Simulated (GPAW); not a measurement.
**Local fields in the sheet polarisability of PtSeS (1T multilayer)**

Aim: the sheet polarisability of PtSeS (1T multilayer), with and without local fields.

Program: GPAW 26.7.0. Level of theory: LDA and many-body steps on it, plane waves. Results are calculated unless marked as measured.

## 1. The starting structure

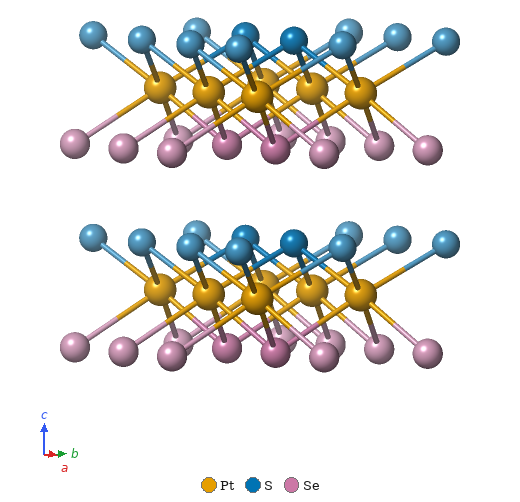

The starting structure, seen from the side, with the c axis up (platinum orange, sulfur blue, selenium pink). 2×1×1 cells are drawn. Some periodic images of atoms are drawn too.

The cell holds 6 atoms: 2 Pt, 2 S and 2 Se. Its edges and angles: a = 3.617 Å, b = 3.617 Å, c = 19.200 Å, α = 90.0°, β = 90.0°, γ = 120.0°. It derives from PtSeS. Vacuum lies along c.

Coordinates:

```xyz
6
Lattice="3.6170 0.0000 0.0000 -1.8085 3.1324 0.0000 0.0000 0.0000 19.2000" Properties=species:S:1:pos:R:3
Pt    0.0000    0.0000    7.2916
S     0.0000    2.0883    8.4570
Se    1.8085    1.0441    5.9709
Pt    0.0000    0.0000   11.9960
S     0.0000    2.0883   13.1757
Se    1.8085    1.0441   10.7078
```

The structure was relaxed with LDA. The runs that relaxed it are not among those shown. Spin-orbit coupling is left out unless a step names it.

## 2. Empty states on the mesh, 12×12×1 mesh, 124 bands

This step: GPAW 26.7.0; DFT, LDA, plane waves, PAW.

The sums over transitions need many empty states on a uniform mesh; this step solves for them.

run.py

```python
import json
import numpy as np
from gpaw.mpi import world
from gpaw import GPAW

calc = GPAW('gs.gpw').fixed_density(kpts={'size': (12, 12, 1), 'gamma': True},
    nbands=144,
    convergence={'bands': 124},
    update_fermi_level=True,
    txt='nscf.txt')
calc.write('full.gpw', mode='all')
res = {}
kpts = calc.get_ibz_k_points()
res['kpts'] = kpts
res['eigenvalues'] = [calc.get_eigenvalues(kpt=k) for k in range(len(kpts))]
res['n_electrons'] = calc.get_number_of_electrons()

if world.rank == 0:
    with open('result.json', 'w') as f:
        json.dump(res, f, default=lambda x: x.tolist())
```

The run is started by

```sh
> mpirun -n 8 gpaw python run.py
```

Numbers of over 12 decimals in the logs are rounded to 6 here.

The log of the run:

```text
Diagonalizing LCAO Hamiltonian
Converting LCAO to pw mode
convergence criteria:
- Maximum integral of absolute [eigenst]ate change: 4e-08 eV^2 / valence electron
maximum number of iterations: 100

SCF iterations
|iter     |     time |      energy | eigst |  dens |
|iter:   1|  |             | +3.61 |       |
|iter:   2|  |             | +2.35 |       |
|iter:   3|  |             | +1.27 |       |
[...]
|iter:  12|  |             | -6.28 |       |
|iter:  13|  |             | -6.97 |       |
|iter:  14|  |             | -7.40c|       |
SCF steps: 14
  __  _  _
 | _ |_)|_||  |
 |__||  | ||/\| - 26.7.0

Input parameters:
  mode=PW(ecut=450.000000),
  convergence={'bands': 124},
  gpts=array([18, 18, 96]),
  kpts=MonkhorstPack(size=(12, 12, 1), gamma=True),
  maxiter=100,
  nbands=144,
  occupations=Occupations(name='fermi-dirac', width=0.001, fixmagmom=False),
  parallel={},
  xc=XC(name='LDA')
# Writing to full.gpw (mode='all')
  [... matrices ...]

timing:  # [seconds]
  Total: 0.262  # ━━━━━━━━━━━━━━━━━━━━━━━━━━━━━━━━━━━━━━━━━━━━━━━━━━━━━━━━━━━
```

Elapsed: 73 s, on 8 MPI ranks of Arm Neoverse V1, shared host; peak memory 1.8 GiB; 8.4 min of CPU time.

Numbers from this step:

| Property | Result |
| --- | --- |
| gap | 0.2877 eV |
| k of the valence top | 0.0833, 0, 0 |
| k of the conduction bottom | 0.3333, 0.3333, 0 |
| least direct gap | 0.9728 eV |
| k points computed | 19 |
| lowest point of the top converged band, above the valence top | 30.84 eV |

On this mesh the gap is 0.288 eV.

## 3. RPA response

The response function is computed on a frequency grid, with local fields up to the given cutoff.

This step: linear response, RPA, on LDA, plane waves, PAW.

run.py

```python
import json
import numpy as np
from gpaw.mpi import world
from gpaw.response.df import DielectricFunction

df = DielectricFunction('full.gpw',
    ecut=50,
    nbands=124,
    eta=0.2,
    frequencies={'type': 'nonlinear', 'domega0': 0.05, 'omega2': 10.0},
    intraband=False,
    truncation='2D',
    txt='df.txt')
res = {'optical': {}, 'eels': []}
for d in 'x':
    y0, y = df.get_polarizability(direction=d, xc='RPA', filename=None)
    res['optical'][d] = [y0.real, y0.imag, y.real, y.imag]
res['w'] = df.get_frequencies()
for q_c in [[0.0833333333, 0, 0], [0.25, 0, 0], [0.5, 0, 0], [0.75, 0, 0], [1.25, 0, 0]]:
    res['eels'].append(df.get_eels_spectrum(q_c=q_c, xc='RPA', filename=None))

if world.rank == 0:
    with open('result.json', 'w') as f:
        json.dump(res, f, default=lambda x: x.tolist())
```

The run is started by

```sh
> mpirun -n 8 gpaw python run.py
```

The log of the run:

```text
Using integrator: PointIntegrator
NonLinearFrequencyDescriptor(from 0.000 to 87.042 eV, 379 points)
Nonperiodic BCs:  [False False  True]
Using integrator: PointIntegrator
NonLinearFrequencyDescriptor(from 0.000 to 87.042 eV, 379 points)
Nonperiodic BCs:  [False False  True]

Calculating chi0 body with:
    Ground state adapter containing:
    Number of spins: 1
    Number of kpoints: 144
    Number of irreducible kpoints: 19
    Number of completely occupied states: 28
    Number of partially occupied states: 28
    Occupied states memory: 13.2890625 M / cpu

    Linear response parametrization:
    q_c: [0.0, 0.0, 0.0]
    Number of frequency points: 379
    Planewave cutoff: 50.0
    Number of bands: 124
    Number of planewaves: 179
    Broadening (eta): 0.2
    comm.size: 8
    kncomm.size: 8
    blockcomm.size: 1

    Memory estimate of potentially large arrays:
        chi0_wGG: 185.295700 M / cpu
Integrating chi0 body.

Symmetries of q_c:
    Direct symmetries (Uq -> q): 6
    Indirect symmetries (TUq -> q): 6
In total 12 allowed symmetries.

  [... matrices ...]
19 groups of equivalent kpoints. 86.805556% reduction.

Integral kind: spectral function

Calculating chi0 optical extensions with:
    Ground state adapter containing:
    Number of spins: 1
    Number of kpoints: 144
    Number of irreducible kpoints: 19
    Number of completely occupied states: 28
    Number of partially occupied states: 28
    Occupied states memory: 13.2890625 M / cpu

    Linear response parametrization:
    Number of frequency points: 379
    Planewave cutoff: 50.0
    Number of bands: 124
    Number of planewaves: 179
    Broadening (eta): 0.2
Integrating chi0 head and wings.

Symmetries of q_c:
    Direct symmetries (Uq -> q): 6
    Indirect symmetries (TUq -> q): 6
In total 12 allowed symmetries.

  [... matrices ...]
19 groups of equivalent kpoints. 86.805556% reduction.

Integral kind: spectral function wings

Calculating chi0 body with:
    Ground state adapter containing:
    Number of spins: 1
    Number of kpoints: 144
    Number of irreducible kpoints: 19
    Number of completely occupied states: 28
    Number of partially occupied states: 28
    Occupied states memory: 13.2890625 M / cpu

    Linear response parametrization:
    q_c: [0.0833333333, 0.0, 0.0]
    Number of frequency points: 379
    Planewave cutoff: 50.0
    Number of bands: 124
    Number of planewaves: 169
    Broadening (eta): 0.2
    comm.size: 8
    kncomm.size: 8
    blockcomm.size: 1

    Memory estimate of potentially large arrays:
        chi0_wGG: 165.170578 M / cpu
Integrating chi0 body.

Symmetries of q_c:
    Direct symmetries (Uq -> q): 2
    Indirect symmetries (TUq -> q): 0
In total 2 allowed symmetries.

  [... matrices ...]
78 groups of equivalent kpoints. 45.833333% reduction.

Integral kind: spectral function

[... 4 further calls ...]
```

The job ended after 2.6 min (8 MPI ranks; peak memory 6 GiB).

This step gave:

- static polarisability of the sheet (Å): 19.41
- the same without local fields: 21.06

The static value is 19.41.

The Im polarisability of the sheet has structure finer than the step of the table below, so its rows give means over 2.5 eV, whole bins alone (the curve runs from 0 to 39.8 eV). Peaks (eV: height): xx, no local fields 1.60: 21.8; xx, local fields 1.60: 19.6.

RPA, broadening 0.2 eV. The Im polarisability of the sheet by photon energy; means over each step:

```tsv
photon energy (eV)	xx, no local fields (Å)	xx, local fields (Å)
2.5	15.6	14.4
5.0	4.88	4.83
7.5	4.79	4.67
10.0	2.48	2.05
12.5	2.50	2.06
15.0	1.29	1.15
17.5	0.617	0.752
20.0	0.354	0.461
22.5	0.241	0.348
25.0	0.180	0.242
27.5	0.152	0.181
30.0	0.116	0.147
32.5	0.0856	0.112
35.0	0.0525	0.0821
37.5	0.0217	0.0467
```

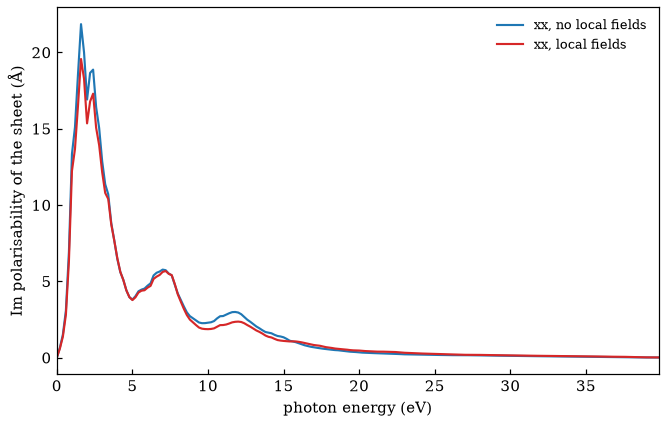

Im polarisability of the sheet against photon energy.

## 4. RPA response, local-field cutoff (12×12×1 mesh, 124 bands, screening to 15 eV, broadening 0.2 eV)

run.py: that of step 3 with these lines changed.

```diff
@@ -6,3 +6,3 @@
 df = DielectricFunction('full.gpw',
-    ecut=50,
+    ecut=15,
     nbands=124,
@@ -18,3 +18,3 @@
 res['w'] = df.get_frequencies()
-for q_c in [[0.0833333333, 0, 0], [0.25, 0, 0], [0.5, 0, 0], [0.75, 0, 0], [1.25, 0, 0]]:
+for q_c in [[0.5, 0, 0]]:
     res['eels'].append(df.get_eels_spectrum(q_c=q_c, xc='RPA', filename=None))
```

The run is started by

```sh
> mpirun -n 8 gpaw python run.py
```

The log of the run:

```text
Using integrator: PointIntegrator
NonLinearFrequencyDescriptor(from 0.000 to 87.042 eV, 379 points)
Nonperiodic BCs:  [False False  True]
Using integrator: PointIntegrator
NonLinearFrequencyDescriptor(from 0.000 to 87.042 eV, 379 points)
Nonperiodic BCs:  [False False  True]

Calculating chi0 body with:
    Ground state adapter containing:
    Number of spins: 1
    Number of kpoints: 144
    Number of irreducible kpoints: 19
    Number of completely occupied states: 28
    Number of partially occupied states: 28
    Occupied states memory: 13.2890625 M / cpu

    Linear response parametrization:
    q_c: [0.0, 0.0, 0.0]
    Number of frequency points: 379
    Planewave cutoff: 15.0
    Number of bands: 124
    Number of planewaves: 13
    Broadening (eta): 0.2
    comm.size: 8
    kncomm.size: 8
    blockcomm.size: 1

    Memory estimate of potentially large arrays:
        chi0_wGG: 0.977341 M / cpu
Integrating chi0 body.

Symmetries of q_c:
    Direct symmetries (Uq -> q): 6
    Indirect symmetries (TUq -> q): 6
In total 12 allowed symmetries.

  [... matrices ...]
19 groups of equivalent kpoints. 86.805556% reduction.

Integral kind: spectral function

Calculating chi0 optical extensions with:
    Ground state adapter containing:
    Number of spins: 1
    Number of kpoints: 144
    Number of irreducible kpoints: 19
    Number of completely occupied states: 28
    Number of partially occupied states: 28
    Occupied states memory: 13.2890625 M / cpu

    Linear response parametrization:
    Number of frequency points: 379
    Planewave cutoff: 15.0
    Number of bands: 124
    Number of planewaves: 13
    Broadening (eta): 0.2
Integrating chi0 head and wings.

Symmetries of q_c:
    Direct symmetries (Uq -> q): 6
    Indirect symmetries (TUq -> q): 6
In total 12 allowed symmetries.

  [... matrices ...]
19 groups of equivalent kpoints. 86.805556% reduction.

Integral kind: spectral function wings

Calculating chi0 body with:
    Ground state adapter containing:
    Number of spins: 1
    Number of kpoints: 144
    Number of irreducible kpoints: 19
    Number of completely occupied states: 28
    Number of partially occupied states: 28
    Occupied states memory: 13.2890625 M / cpu

    Linear response parametrization:
    q_c: [0.5, 0.0, 0.0]
    Number of frequency points: 379
    Planewave cutoff: 15.0
    Number of bands: 124
    Number of planewaves: 32
    Broadening (eta): 0.2
    comm.size: 8
    kncomm.size: 8
    blockcomm.size: 1

    Memory estimate of potentially large arrays:
        chi0_wGG: 5.921875 M / cpu
Integrating chi0 body.

Symmetries of q_c:
    Direct symmetries (Uq -> q): 2
    Indirect symmetries (TUq -> q): 2
In total 4 allowed symmetries.

  [... matrices ...]
43 groups of equivalent kpoints. 70.138889% reduction.

Integral kind: spectral function
```

It took 58 s on 8 MPI ranks; peak memory 3 GiB.

This step gave:

| Quantity | Value |
| --- | --- |
| static polarisability of the sheet (Å) | 21.06 |
| the same without local fields | 21.06 |

The static value is 21.06.

## 5. RPA response, fewer bands (12×12×1 mesh, 33 bands, screening to 50 eV, broadening 0.2 eV)

run.py: that of step 4 with these lines changed.

```diff
@@ -6,4 +6,4 @@
 df = DielectricFunction('full.gpw',
-    ecut=15,
-    nbands=124,
+    ecut=50,
+    nbands=33,
     eta=0.2,
@@ -18,3 +18,3 @@
 res['w'] = df.get_frequencies()
-for q_c in [[0.5, 0, 0]]:
+for q_c in []:
     res['eels'].append(df.get_eels_spectrum(q_c=q_c, xc='RPA', filename=None))
```

The run is started by

```sh
> mpirun -n 8 gpaw python run.py
```

The log of the run:

```text
Using integrator: PointIntegrator
NonLinearFrequencyDescriptor(from 0.000 to 59.815 eV, 345 points)
Nonperiodic BCs:  [False False  True]
Using integrator: PointIntegrator
NonLinearFrequencyDescriptor(from 0.000 to 59.815 eV, 345 points)
Nonperiodic BCs:  [False False  True]

Calculating chi0 body with:
    Ground state adapter containing:
    Number of spins: 1
    Number of kpoints: 144
    Number of irreducible kpoints: 19
    Number of completely occupied states: 28
    Number of partially occupied states: 28
    Occupied states memory: 13.2890625 M / cpu

    Linear response parametrization:
    q_c: [0.0, 0.0, 0.0]
    Number of frequency points: 345
    Planewave cutoff: 50.0
    Number of bands: 33
    Number of planewaves: 179
    Broadening (eta): 0.2
    comm.size: 8
    kncomm.size: 8
    blockcomm.size: 1

    Memory estimate of potentially large arrays:
        chi0_wGG: 168.672867 M / cpu
Integrating chi0 body.

Symmetries of q_c:
    Direct symmetries (Uq -> q): 6
    Indirect symmetries (TUq -> q): 6
In total 12 allowed symmetries.

  [... matrices ...]
19 groups of equivalent kpoints. 86.805556% reduction.

Integral kind: spectral function

Calculating chi0 optical extensions with:
    Ground state adapter containing:
    Number of spins: 1
    Number of kpoints: 144
    Number of irreducible kpoints: 19
    Number of completely occupied states: 28
    Number of partially occupied states: 28
    Occupied states memory: 13.2890625 M / cpu

    Linear response parametrization:
    Number of frequency points: 345
    Planewave cutoff: 50.0
    Number of bands: 33
    Number of planewaves: 179
    Broadening (eta): 0.2
Integrating chi0 head and wings.

Symmetries of q_c:
    Direct symmetries (Uq -> q): 6
    Indirect symmetries (TUq -> q): 6
In total 12 allowed symmetries.

  [... matrices ...]
19 groups of equivalent kpoints. 86.805556% reduction.

Integral kind: spectral function wings
```

Elapsed: 18 s, on 8 MPI ranks; peak memory 5.4 GiB; 90 s of CPU time.

Numbers from this step:

```
static polarisability of the sheet (Å) : 18.00
the same without local fields          : 19.38
```

## 6. RPA response, scissors (12×12×1 mesh, 124 bands, screening to 50 eV, broadening 0.2 eV)

run.py: that of step 5 with these lines changed.

```diff
@@ -7,3 +7,3 @@
     ecut=50,
-    nbands=33,
+    nbands=124,
     eta=0.2,
@@ -12,2 +12,3 @@
     truncation='2D',
+    eshift=0.5,
     txt='df.txt')
```

The run is started by

```sh
> mpirun -n 8 gpaw python run.py
```

The log of the run:

```text
Using integrator: PointIntegrator
NonLinearFrequencyDescriptor(from 0.000 to 87.042 eV, 379 points)
Nonperiodic BCs:  [False False  True]
Using integrator: PointIntegrator
NonLinearFrequencyDescriptor(from 0.000 to 87.042 eV, 379 points)
Nonperiodic BCs:  [False False  True]

Calculating chi0 body with:
    Ground state adapter containing:
    Number of spins: 1
    Number of kpoints: 144
    Number of irreducible kpoints: 19
    Number of completely occupied states: 28
    Number of partially occupied states: 28
    Occupied states memory: 13.2890625 M / cpu

[...]
Number of spins: 1
    Number of kpoints: 144
    Number of irreducible kpoints: 19
    Number of completely occupied states: 28
    Number of partially occupied states: 28
    Occupied states memory: 13.2890625 M / cpu

    Linear response parametrization:
    Number of frequency points: 379
    Planewave cutoff: 50.0
    Number of bands: 124
    Number of planewaves: 179
    Broadening (eta): 0.2
Integrating chi0 head and wings.

Symmetries of q_c:
    Direct symmetries (Uq -> q): 6
    Indirect symmetries (TUq -> q): 6
In total 12 allowed symmetries.

  [... matrices ...]
19 groups of equivalent kpoints. 86.805556% reduction.

Integral kind: spectral function wings
```

Wall time 31 s (8 MPI ranks); peak memory 6 GiB; 3.2 min of CPU time.

This step gave:

- static polarisability of the sheet (Å): 15.64
- the same without local fields: 16.85

The static value is 15.64.

The Im polarisability of the sheet has structure finer than the step of the table below, so its rows give means over 2 eV, whole bins alone (the curve runs from 0 to 39.8 eV). Peaks (eV: height): xx, no local fields 2.2: 22.0; xx, local fields 2.2: 20.0.

RPA, broadening 0.2 eV. Im polarisability of the sheet against photon energy; means over each step:

```tsv
photon energy (eV)	xx, no local fields (Å)	xx, local fields (Å)
2	15.4	14.0
4	10.1	9.70
6	4.48	4.40
8	4.97	4.89
10	2.46	2.13
12	2.81	2.23
14	1.92	1.65
16	1.12	1.07
18	0.610	0.754
20	0.391	0.500
22	0.278	0.393
24	0.210	0.299
26	0.172	0.228
28	0.153	0.183
30	0.123	0.156
32	0.0976	0.126
34	0.0730	0.101
36	0.0457	0.0766
38	0.0219	0.0483
```

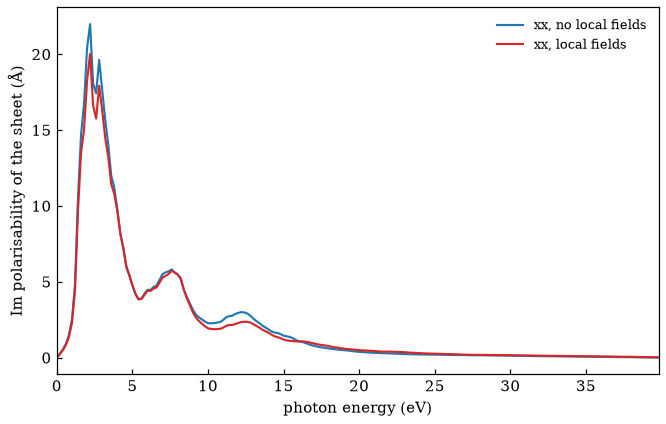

Im polarisability of the sheet against photon energy.

## 7. RPA response, unknown integration mode (12×12×1 mesh, 124 bands, screening to 30 eV, broadening 0.2 eV)

run.py: that of step 6 with these lines changed.

```diff
@@ -6,3 +6,3 @@
 df = DielectricFunction('full.gpw',
-    ecut=50,
+    ecut=30,
     nbands=124,
@@ -12,3 +12,3 @@
     truncation='2D',
-    eshift=0.5,
+    integrationmode='gaussian',
     txt='df.txt')
```

The run is started by

```sh
> mpirun -n 8 gpaw python run.py
```

The log of the run:

```text

--- the script ended with ---
ValueError: Integration mode "gaussian" not implemented.
```

Wall time 17 s (8 MPI ranks); peak memory 1.3 GiB.

The run stopped with an error after 17 s.

The program's words: ValueError: Integration mode "gaussian" not implemented.

The fault put into this input: unknown integration mode.

## 8. The runs together

Times are wall times on 8 MPI ranks of Arm Neoverse V1, shared host, good to a factor of about two.

The polarisability of a sheet is α = (ε − 1) L / 4π, with L the height of the cell, and does not depend on L.

```tsv
run	static polarisability (Å)	without local fields	time
RPA response	19.41	21.06	2.6 min
RPA response, local-field cutoff (12×12×1 mesh, 124 bands, screening to 15 eV, broadening 0.2 eV)	21.06	21.06	58 s
RPA response, fewer bands (12×12×1 mesh, 33 bands, screening to 50 eV, broadening 0.2 eV)	18.00	19.38	18 s
RPA response, scissors (12×12×1 mesh, 124 bands, screening to 50 eV, broadening 0.2 eV)	15.64	16.85	31 s
```

## 9. Results

| Property | Result |
| --- | --- |
| RPA response | static polarisability (Å) 19.41 |
| RPA response, local-field cutoff (12×12×1 mesh, 124 bands, screening to 15 eV, broadening 0.2 eV) | static polarisability (Å) 21.06 |
| RPA response, fewer bands (12×12×1 mesh, 33 bands, screening to 50 eV, broadening 0.2 eV) | static polarisability (Å) 18.00 |
| RPA response, scissors (12×12×1 mesh, 124 bands, screening to 50 eV, broadening 0.2 eV) | static polarisability (Å) 15.64 |

In words: In the optical limit the electronic static polarisability (Å) is 19.41, against 21.06 without local fields. RPA response, local-field cutoff (12×12×1 mesh, 124 bands, screening to 15 eV, broadening 0.2 eV): static polarisability (Å) = 21.06. RPA response, fewer bands (12×12×1 mesh, 33 bands, screening to 50 eV, broadening 0.2 eV): static polarisability (Å) = 18.00. RPA response, scissors (12×12×1 mesh, 124 bands, screening to 50 eV, broadening 0.2 eV): static polarisability (Å) = 15.64. ε(0) converges slowly with a Γ-centred mesh, and this one is not shown settled. Unless a shift is named, the levels are those of the density functional, and only a kernel with a long-range part can bind an exciton.

[Paths, hosts, dates, memory and timing lines, banners, echoed tables and standing remarks are left out of the program output.]

[Logs are printed without paths, hosts, clocks, repeated set-up lines and the standing remarks that a program may print on its own settings, such as how far it seeks lower states.]

[Runs of the session that timed out or met a known fault of the program may be left out.]

[Hosts, paths, dates, database ids (printed as entryN), source tags and the programs' standing remarks are cut or masked in the printed files.]
